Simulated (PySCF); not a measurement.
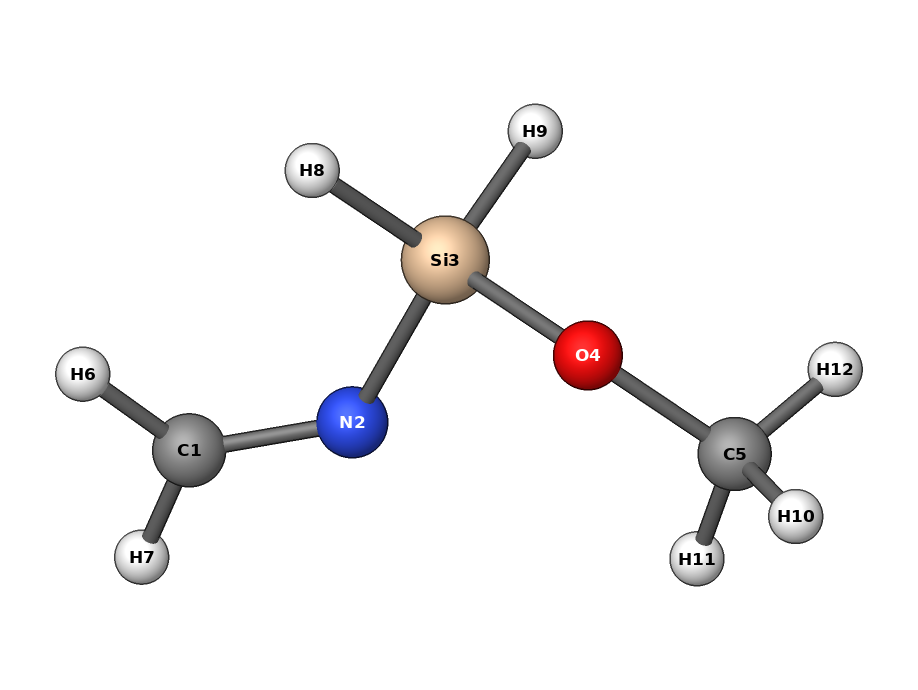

The questions are on isotropic NMR shieldings of the C atoms. The geometry was computed by an optimisation with PBE0-D3(BJ)/def2-SVP. No frequency run is at hand to confirm it as a minimum. Method: GIAO PBE0/def2-SVP NMR shielding, non-relativistic, gas phase (PySCF 2.14.0).

Give the isotropic NMR shieldings of the C atoms atom by atom.

| atom | σ (ppm) |
| --- | --- |
| C1 | 29.2 |
| C5 | 144.0 |

The PBE0/def2-SVP NMR shielding run behind this (12 atoms in its input) took 8.1 s of wall time on one thread (processor not recorded).
